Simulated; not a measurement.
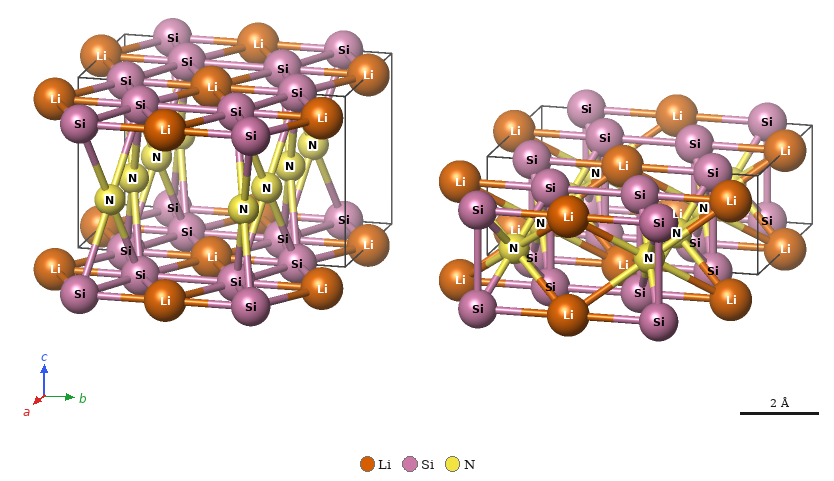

Two geometries of crystalline LiSi2N2 (a generated structure, set up in Cmmm) (coarse preliminary run), drawn at one scale. One is the start of a relaxation, the other its converged end. The picture is a ball-and-stick view of the conventional cell (2 times the calculation's cell), repeated 2 × 1 × 1 with one cell outlined, seen slightly off an axis. Lengths and directions refer to the drawn axes.

Level of theory: DFT PBE, scalar-relativistic, plane waves, PAW. (plane-wave cutoff 420 eV; k-point mesh 4 × 4 × 4; occupations gaussian; smearing width 0.1 eV; collinear spin; cell and atoms relaxed; force threshold 0.04 eV/Å; at most 70 steps)

**Which one is relaxed?**

The right one is the relaxed one. The largest moves relative to the cell, 0.10 Å, are those of Si atoms. N and Li stay in place. The volume changes by −31.3 %, with a 4.481 → 5.242 Å (+17.0 %), b 7.170 → 7.267 Å (+1.4 %), c 4.564 → 2.644 Å (−42.1 %). Some distances before and after: Si–Si 4.564 → 2.644 Å, N–Si 2.592 → 1.959 Å, Li–N 3.111 → 2.601 Å, Si–Si 2.458 → 2.893 Å. The space group stays Cmmm (No. 65). The energy falls by 1645 meV per atom in 14 accepted moves (16 points after the start). The largest force component goes from 1.1 to 0.0041 eV/Å. Pressure: −11.07 GPa at the start and 0.26 GPa at the end. At 2 points the geometry stayed and the basis and grid were re-selected for the new cell (energy shift of 8.1 meV per atom at most each time). The program noted that the starting moments weren't kept. The run may lie on a higher electronic state than the lowest, so the end point isn't shown to be the ground-state structure.

Limits of the set-up: the k-point mesh is coarse for a cell with partly filled bands.

The PBE cell relaxation behind this (5 atoms in its input) took 44 s of wall time on one thread of Intel Xeon 6975P-C (Granite Rapids), with a peak memory of 0.41 GiB. The command was `dft run input.yaml --threads 1 --pin off --max-ram 2560MiB --backend cpu --events-out ev --progress --plain --runs-dir out`. The host was shared with other jobs. The program was a development build.
